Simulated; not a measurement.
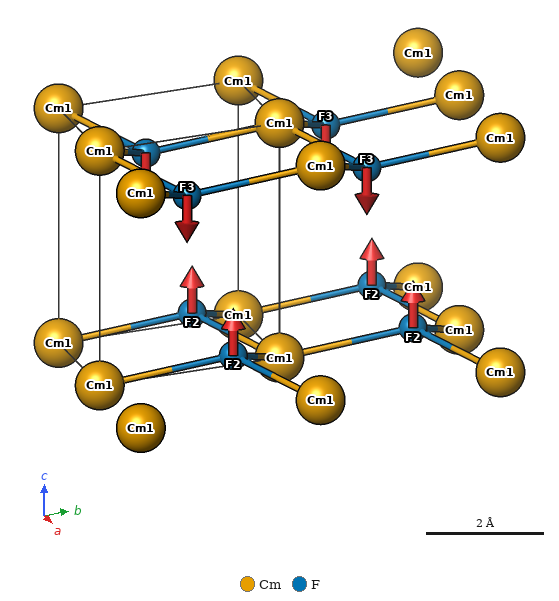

A relaxation of a crystal of CmF₂ (built on the CdI2 type) (coarse preliminary run). The starting structure is drawn; red arrows show the displacements (the part carried along by the change of the cell is left out), 30 times their true length.

The picture is a ball-and-stick view of the cell of the calculation, repeated 2 × 2 × 1 with one cell outlined, seen slightly off an axis.

Case: volume 19.249 Å^3/atom.

All numbers below come from DFT PBEsol, scalar-relativistic, plane waves, PAW. (plane-wave cutoff 420 eV; k-point mesh 6 × 6 × 4; occupations gaussian; smearing width 0.05 eV; collinear spin; cell relaxed at fixed volume; force threshold 0.04 eV/Å; at most 40 steps)

### Atoms of which element are displaced furthest, and by how much?

Fluorine: up to 0.028 Å, against 0.000 Å for curium.

### What happened in the run?

The largest moves relative to the cell, 0.028 Å, are those of F2 and F3. F2 goes along +c. Cm stays in place. The drawn cell changes at constant volume: a = b 4.034 → 4.095 Å (+1.5 %), c 4.098 → 3.976 Å (−3.0 %). Some distances before and after: Cm1–F2 2.371 → 2.409 Å. The space group stays P-3m1 (No. 164). Over 1 accepted move (2 points after the start) the energy falls by 27.8 meV per cell of the calculation. The largest force component goes from 0.14 to 0.019 eV/Å. Pressure: 1.40 GPa at the start and −1.68 GPa at the end. The SCF was repeated once at an unchanged geometry on a basis and grid sized afresh for the cell, which shifted the energy by 1.3 meV per cell of the calculation at most. The run may lie on a higher electronic state than the lowest, so the end point isn't shown to be the ground-state structure. Cost: 5.5 s on 4 threads of Arm Neoverse V1 (shared host), peak memory 0.38 GiB.

Limits of the set-up: the k-point mesh is coarse for a cell with partly filled bands.
